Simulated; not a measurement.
Run report: CH8Si2, nudged elastic band (part 2 of 2)

The same run, continued: CH8Si2; RHF/def2-SVP. The run did not end well. It belongs to a series of runs on one base structure; here: band between the two ends.

Geometry of the input (Å):
```
Si 0.5578  0.0748  -0.0252
C  0.6899  -0.0754  1.8566
H  -0.2845  -0.2892  2.3018
H  1.3711  -0.8833  2.1318
H  1.0679  0.8496  2.2967
H  1.8971  0.3487  -0.6093
Si -0.9183  1.8196  -0.6599
H  -2.2794  1.5636  -0.1210
H  -0.4426  3.1220  -0.1239
H  -1.0065  1.9213  -2.1388
H  0.0662  -1.2030  -0.6047
```

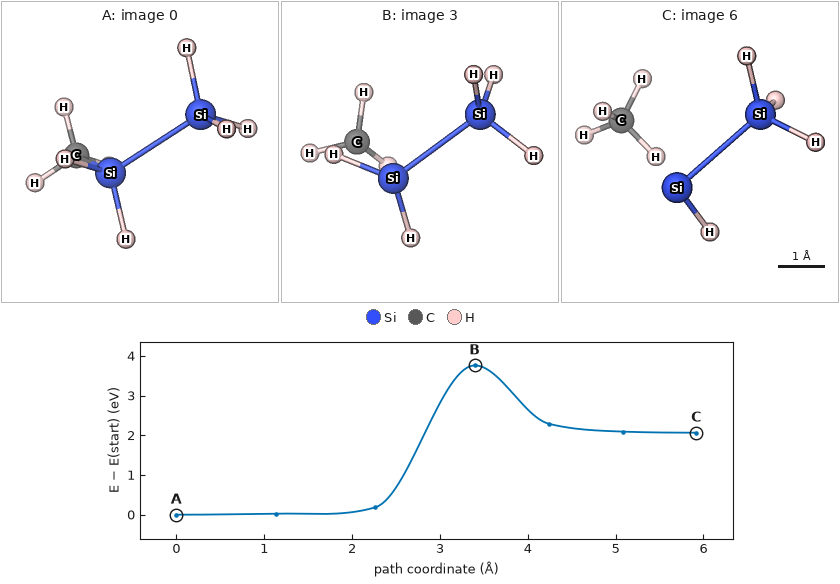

*Images of the last band (counted from 0; ball-and-stick, seen at a tilt) above the energy along the path; the line is a cubic interpolation that uses the forces.*

The highest image is number 3, 3.760 eV above the start and 1.695 eV above the end (the climbing image); the end lies 2.065 eV above the start. The path is 5.92 Å long. The band had not converged after 60 iterations.

```
Unfinished report: {"positions_ang":[[0.23663741672378935,-0.2097227733111865,-0.46325247632422173],[1.0068038495572036,0.07185891776782466,1.6481657849839921],[0.09999656968315543,-0.19137071931776004,2.181998438695246],[1.8146000122016384,-0.5768085533662649,1.9878842863204387],[1.2754241188524016,1.112366457116991,1.8018758120859415],[1.5464090530322292,-0.27870628735473624,0.28698746654885093],[-0.9335486940959898,1.8268945462346378,-0.7067033845230455],[-2.311091483104233,1.4803167347127073,-1.1434368949145832],[-1.020026117046987,2.6528781121688345,0.5257329604088927],[-0.31262728128330103,2.6532661866781497,-1.7711640170040368],[-0.6838804545199085,-1.2923736313291962,-0.04408798627747285]],"unchecked":["starts","cluster_reference","orbital_swaps","neighbouring_geometries","increment"],"mean_field":{"relativity":"none","state":{"energy":{"ev":-16872.110572992115,"hartree":-620.0386272301622},"converged":true,"gradient_ev":0.0000552486552799666,"stability":{"kind":"minimum","curvature_ev":20.370615159475587},"curvature_floor_ev":0.00030000000000000003,"spin_squared":2.1316282072803006e-14},"others":[],"fillings":{"estimated":0,"unestimated":0,"tried":0,"untried":0,"excluded_magnetic_sites":0},"n_dropped_functions":0,"n_trapped_functions":0,"passes":{"evaluations":2,"products":20},"factors":{"origin":"Cholesky decomposition","count":952,"bound_ev":0.0009549168061269513},"gradient_stop_ev":0.00009,"reference_kind":"stationary","symmetry":{"irreps":["A"],"axes":[[0.9994416665549183,-0.0326721289952429,-0.006991933984675092],[0.03253635099656842,0.9992951548140036,-0.01872376642359132],[0.00759875106553356,0.018485820300308906,0.9998002467643569]],"occupied":[{"A":21},{"A":21}]},"held":{"pivots":952,"left_out":0,"joined":0},"density_repulsion":{"missed_ev":0.00001158822789203567,"excess_ev":0.0,"most_excess_ev":0.0001134,"are_drawn_again":false,"n_first_factors":952,"energy_change_ev":0.0,"n_dropped_ends":0}},"factors":{"origin":"Cholesky decomposition","count":952,"bound_ev":0.0009549168061269513},"n_frozen":0,"n_occupied":[21,21],"n_virtual":[69,69],"reference":{"ev":-16872.110572992115,"hartree":-620.0386272301622},"total":{"ev":-16872.110572992115,"hartree":-620.0386272301622},"forces_ev_per_angstrom":[[0.001674320068435052,-0.017387246304438587,-0.005692898467617804],[0.028703667098844737,-0.04298860159896866,-0.027937749177860904],[-0.03690295073693959,0.030658416706992566,-0.005810587467828472],[-0.03642790535989229,0.043351670062525945,0.0007216886049378384],[-0.012285806149374127,0.05644849378969415,-0.04424845335331192],[-0.014357203912313479,-0.01423741225904777,-0.00712502702002808],[0.014474967635859539,-0.015928794286758172,0.014020839699959103],[0.014063708189979249,0.0039000111846676246,0.012509648200139875],[0.01771374567028836,-0.0343720260587857,0.020492185371581765],[0.013343735819735886,0.01391729828341175,0.039925985815568305],[0.009999721673474921,-0.023361809516077386,0.0031443677937228495]],"charge_distribution":{"dipole_moment_e_ang":[0.10009724931618068,0.015450775890384585,0.3558928185067481],"mulliken_charges_e":[0.016570881030919082,-0.3307518855932905,0.11195944689909931,0.07553243345556904,0.08896904766808456,0.08415793180856423,0.43596162398741356,-0.12768008667857056,-0.13615114869959277,-0.1267959224156221,-0.0917723214625592],"lowdin_charges_e":[0.04247934587923474,-0.014924349052446217,0.009521874960153665,-0.0002974287102588402,0.0010758829664332392,0.055154847726702094,0.29358052623961406,-0.09407975401859892,-0.10293235269692236,-0.09973956277517537,-0.0898390305186818]},"n_threads":1,"memory_gib":1.7045454550534487,"seconds":{"hamiltonian":1.178344196,"orbitals":0.0,"second_order":0.0,"solver_start":0.0,"cycles":0.0,"cycle":0.0,"perturbative":0.0,"full_ci_increment":0.0,"forces":0.0}}
this run last wrote the band of iteration 60 to [file]
Error: NEB band did not converge after 60 iterations: max|band force component| = 6.89e-2 eV/Å (threshold 3.0e-2); raise `neb.max_iterations` in a new run, which can start from the last band evaluated (`neb.initial_path`, with `crystal.atoms` and `neb.final_atoms` set to its first and last images), add images, or start from endpoints closer to local minima. Where this run's directory can be resumed (`checkpoint.write`), a resume goes on for up to `neb.max_iterations` more; to start a new run from the last band, take its images' positions from the `neb_iteration` event of iteration 60 (`data.images[].positions_ang`), in the event stream of the run that computed that iteration (not this run's, if it was resumed behind it). With `checkpoint.write`, `steps/00-neb/state/checkpoint.json` in the run directory holds the last saved band, under `neb.evaluated.images[].positions_ang` (a band under a hybrid functional on support functions is neither saved nor resumed: `neb.initial_path` says where its path is): check the last entry of `neb.iterations` there, which is earlier than 60 if that iteration was not saved or its write failed. If the band's step has no `state` directory and holds `state.next`, a write was cut short, and the file is under `state.next` instead (behind a loss of power it can be under `state.prev`)
this run wrote the band of iteration 60 to [file] as well, whether or not its events were kept: a new run's `neb.initial_path` can list its `images[].positions_ang`
a run's events are kept only if it was started with --events-out <file>, and are in that file
```

The last band as extended XYZ (Å, eV, eV/Å):
```
11
Properties=species:S:1:pos:R:3:forces:R:3 image=0 energy=-16875.87064
Si    0.5578    0.0748   -0.0252    0.0074   0.0018  -0.0079
C     0.6899   -0.0754    1.8566   -0.0154  -0.0054   0.0059
H    -0.2845   -0.2892    2.3018    0.0110   0.0023  -0.0057
H     1.3711   -0.8833    2.1318    0.0020  -0.0015   0.0022
H     1.0679    0.8496    2.2967    0.0025   0.0057   0.0042
H     1.8971    0.3487   -0.6093    0.0017  -0.0018   0.0008
Si   -0.9183    1.8196   -0.6599   -0.0010  -0.0026   0.0022
H    -2.2794    1.5636   -0.1210    0.0023   0.0076  -0.0052
H    -0.4426    3.1220   -0.1239   -0.0051  -0.0112  -0.0054
H    -1.0065    1.9213   -2.1388   -0.0020   0.0023   0.0097
H     0.0662   -1.2030   -0.6047   -0.0032   0.0029  -0.0009
11
Properties=species:S:1:pos:R:3:forces:R:3 image=1 energy=-16875.84348
Si    0.4421    0.0059    0.0022    0.0071  -0.0004  -0.0062
C     0.7925   -0.0203    1.8620   -0.0060   0.0020   0.0005
H    -0.1091   -0.2419    2.4366   -0.0129   0.0179  -0.0035
H     1.5356   -0.7876    2.0905   -0.0202  -0.0070   0.0125
H     1.1855    0.9401    2.2019    0.0020  -0.0013  -0.0016
H     1.7283    0.1051   -0.7357    0.0048   0.0073  -0.0134
Si   -0.9355    1.8253   -0.6712    0.0015  -0.0016   0.0027
H    -2.3705    1.4436   -0.6731   -0.0007  -0.0082   0.0236
H    -0.7656    2.9850    0.2419    0.0175   0.0008   0.0047
H    -0.5668    2.2552   -2.0438   -0.0124  -0.0030  -0.0072
H    -0.2177   -1.2617   -0.4072    0.0193  -0.0064  -0.0121
11
Properties=species:S:1:pos:R:3:forces:R:3 image=2 energy=-16875.68632
Si    0.3240   -0.1007   -0.0069    0.0561   0.0690   0.4337
C     0.8668    0.0629    1.7920   -0.1367   0.0254   0.1322
H     0.0543   -0.1670    2.4754   -0.0445   0.0908   0.2944
H     1.6991   -0.6194    1.9865   -0.1372  -0.0236   0.0113
H     1.2257    1.0779    1.9765   -0.0512  -0.0087   0.1149
H     1.6456   -0.2632   -0.6204    0.0699  -0.0342  -0.8774
Si   -0.9257    1.8192   -0.6902    0.0275  -0.0185   0.0111
H    -2.2849    1.4374   -1.1529    0.0374  -0.0365   0.0032
H    -1.0768    2.6938    0.5024   -0.0054   0.0219  -0.0198
H    -0.2785    2.6106   -1.7661    0.0508  -0.0465   0.0032
H    -0.5309   -1.3029   -0.1922    0.1334  -0.0392  -0.1068
11
Properties=species:S:1:pos:R:3:forces:R:3 image=3 energy=-16872.11057
Si    0.2366   -0.2097   -0.4633    0.0017  -0.0174  -0.0057
C     1.0068    0.0719    1.6482    0.0287  -0.0430  -0.0279
H     0.1000   -0.1914    2.1820   -0.0369   0.0307  -0.0058
H     1.8146   -0.5768    1.9879   -0.0364   0.0434   0.0007
H     1.2754    1.1124    1.8019   -0.0123   0.0564  -0.0442
H     1.5464   -0.2787    0.2870   -0.0144  -0.0142  -0.0071
Si   -0.9335    1.8269   -0.7067    0.0145  -0.0159   0.0140
H    -2.3111    1.4803   -1.1434    0.0141   0.0039   0.0125
H    -1.0200    2.6529    0.5257    0.0177  -0.0344   0.0205
H    -0.3126    2.6533   -1.7712    0.0133   0.0139   0.0399
H    -0.6839   -1.2924   -0.0441    0.0100  -0.0234   0.0031
11
Properties=species:S:1:pos:R:3:forces:R:3 image=4 energy=-16873.58118
Si    0.1236   -0.3511   -0.9376   -0.0829  -0.1391  -0.3611
C     1.2131    0.0421    1.7188    0.1769  -0.0022   0.0322
H     0.2036   -0.2423    2.0047    0.0561  -0.0116  -0.1678
H     1.9274   -0.5913    2.2351    0.0904   0.0110   0.2076
H     1.3814    1.0909    1.9476    0.0777   0.0175   0.0383
H     1.4490   -0.1240    0.6481   -0.1165   0.0976   0.3013
Si   -0.9896    1.7939   -0.7847   -0.0330  -0.0398  -0.0506
H    -2.3958    1.5466   -1.1999   -0.0639   0.0731  -0.0356
H    -1.0077    2.5170    0.5166    0.0458  -0.1504   0.0227
H    -0.3681    2.7011   -1.7841   -0.0302   0.0412   0.0168
H    -0.8182   -1.1343   -0.0606   -0.1204   0.1028  -0.0039
11
Properties=species:S:1:pos:R:3:forces:R:3 image=5 energy=-16873.77862
Si   -0.1116   -0.4246   -1.1754   -0.0307  -0.0144  -0.0381
C     1.3897    0.0361    1.8666    0.0153   0.0035   0.0144
H     0.3556   -0.2865    1.9776    0.0132   0.0033   0.0040
H     2.0431   -0.6565    2.3942    0.0100   0.0035   0.0231
H     1.5032    1.0399    2.2719    0.0108   0.0067   0.0186
H     1.6832    0.0450    0.8137    0.0205   0.0068   0.0154
Si   -1.0919    1.7781   -0.9436   -0.0068  -0.0056  -0.0155
H    -2.5161    1.6760   -1.3651   -0.0112   0.0192  -0.0123
H    -1.0502    2.2952    0.4499    0.0073  -0.0413  -0.0004
H    -0.4240    2.7719   -1.8215   -0.0016   0.0102   0.0050
H    -1.0624   -1.0259   -0.1642   -0.0269   0.0082  -0.0142
11
Properties=species:S:1:pos:R:3:forces:R:3 image=6 energy=-16873.80559
Si   -0.3467   -0.4816   -1.3361   -0.0123  -0.0043   0.0085
C     1.5649    0.0588    1.9809    0.0027  -0.0001   0.0074
H     0.5293   -0.2820    1.9596   -0.0002  -0.0037  -0.0026
H     2.1573   -0.6346    2.5768   -0.0030   0.0085   0.0007
H     1.6068    1.0533    2.4235    0.0034  -0.0056   0.0018
H     1.9735    0.0961    0.9703    0.0011  -0.0010  -0.0053
Si   -1.1904    1.7634   -1.0165   -0.0025   0.0050   0.0040
H    -2.5632    1.8244   -1.5909    0.0036  -0.0007  -0.0011
H    -1.2657    2.1127    0.4267   -0.0012  -0.0003  -0.0050
H    -0.3606    2.7879   -1.6993   -0.0014  -0.0023   0.0005
H    -1.3865   -1.0498   -0.3910    0.0098   0.0045  -0.0089
```

What the run reported:

```csv
quantity,value
outcome,not converged
"highest image above the start (band not converged)",3.760 eV
"highest image above the end",1.695 eV
wall time,6.3 min
peak memory,0.15 GiB
```

Diagnosis:

The run did not converge: “NEB band did not converge after 60 iterations: max|band force component| = 6.89e-2 eV/Å (threshold 3.0e-2); raise `neb.max_iterations` in a new run, which can start from the last band evaluated (`neb.initial_path`, with `crystal.atoms` and `neb.final_atoms` set to its first and last images), add images, or start from endpoints closer to local minima …” Its last values aren't those of a finished run.

Hardware: one thread of Arm Neoverse V1. The host was shared with other jobs. The program was a development build.
